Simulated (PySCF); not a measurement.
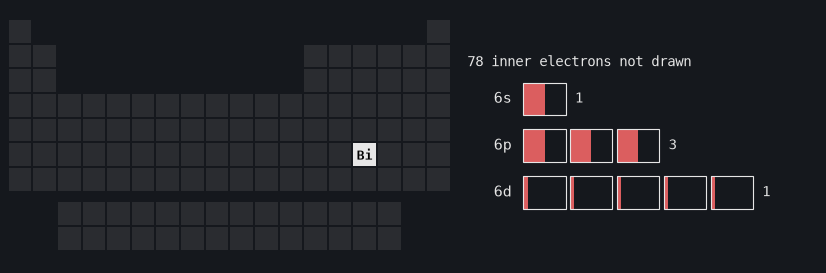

Figure 1. Left, the place of bismuth in the periodic table; right, the outer shells of the nominal configuration: a box for each of the 2l + 1 orbitals, shaded by the share of the shell that is filled, with the electron count at the right.

# Run report: Bi, atomic calculation

- system: Bi, configuration 1s2 2s2 2p6 3s2 3p6 3d10 4s2 4p6 4d10 4f14 5s2 5p6 5d10 6s1 6p3 6d1, multiplicity 6.
- method: unrestricted r2SCAN, aug-cc-pVQZ-PP with ECP60, scalar-relativistic core potential (PySCF)

Input file:
```python
from pyscf import gto, scf, dft, mp, cc
mol = gto.M(atom="Bi 0 0 0", charge=0, spin=5, symmetry="D2h",
            basis="aug-cc-pVQZ-PP",
            ecp="aug-cc-pVQZ-PP")
mf = dft.UKS(mol, xc="R2SCAN")
mf.irrep_nelec = {'Ag': (4, 3), 'B1g': (2, 1), 'B2g': (1, 1), 'B3g': (1, 1), 'B1u': (2, 1), 'B2u': (2, 1), 'B3u': (2, 1)}
mf.kernel()
```

The script is an equivalent of what the driver set up; the driver started from orbitals of its own, so the log can be shorter than this script's would be, and it computed the properties (radii, ⟨L²⟩, response) afterwards. It held the occupations shell by shell, which the script's counts by irreducible representation don't always enforce.

Log (extracts):
```
damping factor = 0
level_shift factor = 0
DIIS = <class 'pyscf.scf.diis.CDIIS'>
diis_start_cycle = 1
diis_space = 10
diis_damp = 0
SCF conv_tol = 1e-09
SCF conv_tol_grad = None
number electrons alpha = 14  beta = 9
XC functionals = R2SCAN
    J. W. Furness, A. D. Kaplan, J. Ning, J. P. Perdew, and J. Sun.,  J. Phys. Chem. Lett. 11, 8208-8215 (2020)
    J. W. Furness, A. D. Kaplan, J. Ning, J. P. Perdew, and J. Sun.,  J. Phys. Chem. Lett. 11, 9248-9248 (2020)
    J. W. Furness, A. D. Kaplan, J. Ning, J. P. Perdew, and J. Sun.,  J. Phys. Chem. Lett. 11, 8208-8215 (2020)
    J. W. Furness, A. D. Kaplan, J. Ning, J. P. Perdew, and J. Sun.,  J. Phys. Chem. Lett. 11, 9248-9248 (2020)
cycle= 1 E= -214.174718345824  delta_E= -0.00668  |g|= 0.00791  |ddm|= 0.577
cycle= 2 E= -214.174753701215  delta_E= -3.54e-05  |g|= 0.00621  |ddm|= 0.0321
cycle= 3 E= -214.174766132896  delta_E= -1.24e-05  |g|= 0.00054  |ddm|= 0.0205
cycle= 4 E= -214.17476624853  delta_E= -1.16e-07  |g|= 0.000134  |ddm|= 0.00272
cycle= 5 E= -214.174766262578  delta_E= -1.4e-08  |g|= 1.11e-05  |ddm|= 0.000669
cycle= 6 E= -214.17476626275  delta_E= -1.72e-10  |g|= 1.04e-06  |ddm|= 8.36e-05
converged SCF energy = -214.17476626275  <S^2> = 8.755094  2S+1 = 6.0016978
```

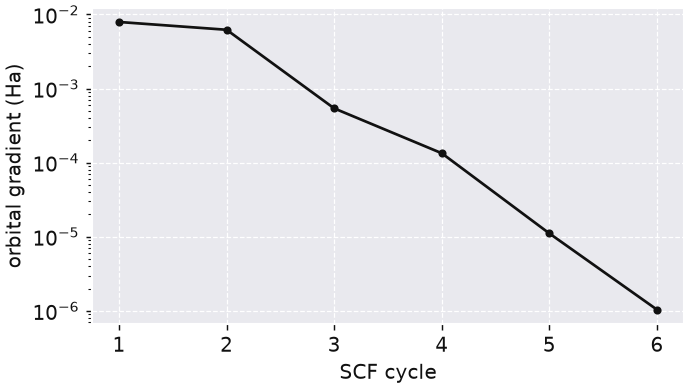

Figure 2. Convergence: orbital gradient against the SCF cycle. The residual falls at every step. It goes from 0.0079 to 1.0×10⁻⁶ in 6 steps.

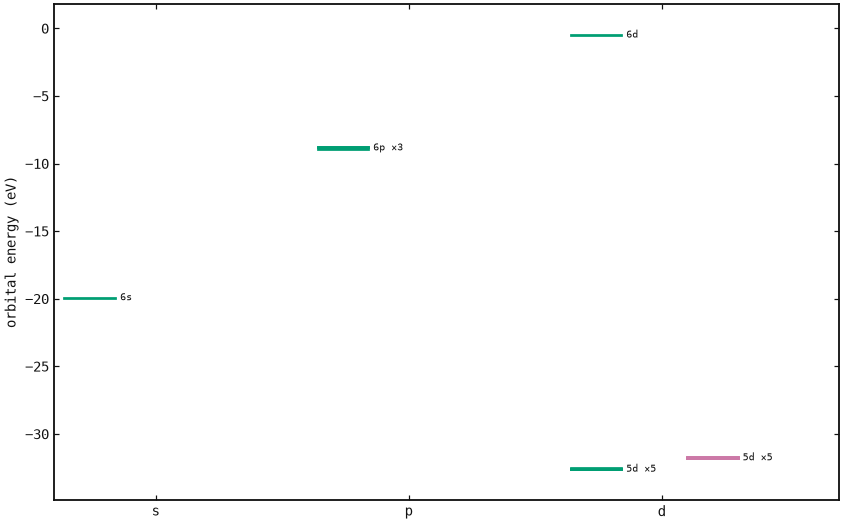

Figure 3. Orbital energies of the mean field, from the top down to −32.6 eV, by angular momentum, α spin at the left of each column and β at the right; ×n counts the orbitals under one label. Empty levels that the record names by l alone aren't drawn. The highest filled orbital is 6d α at −0.472 eV, the lowest empty one s β at −15.5 eV.

Key numbers:

```
                                                quantity                      value
                                                 outcome                  converged
total energy (valence electrons, under a core potential)        −214.174766 hartree
                                                    ⟨S²⟩                      8.755
                                                    ⟨L²⟩                       6.01
                                          SCF iterations                          6
                                                hardware  1 CPU thread, shared host
                                                CPU time    8.2 s (integrals apart)
```

Remarks:

The driver held the occupations shell by shell, and empty s levels lie below the filled 6d. The script shown fixes the counts by irreducible representation only, so by itself it can fall to another configuration. This is not the ground configuration of the species.
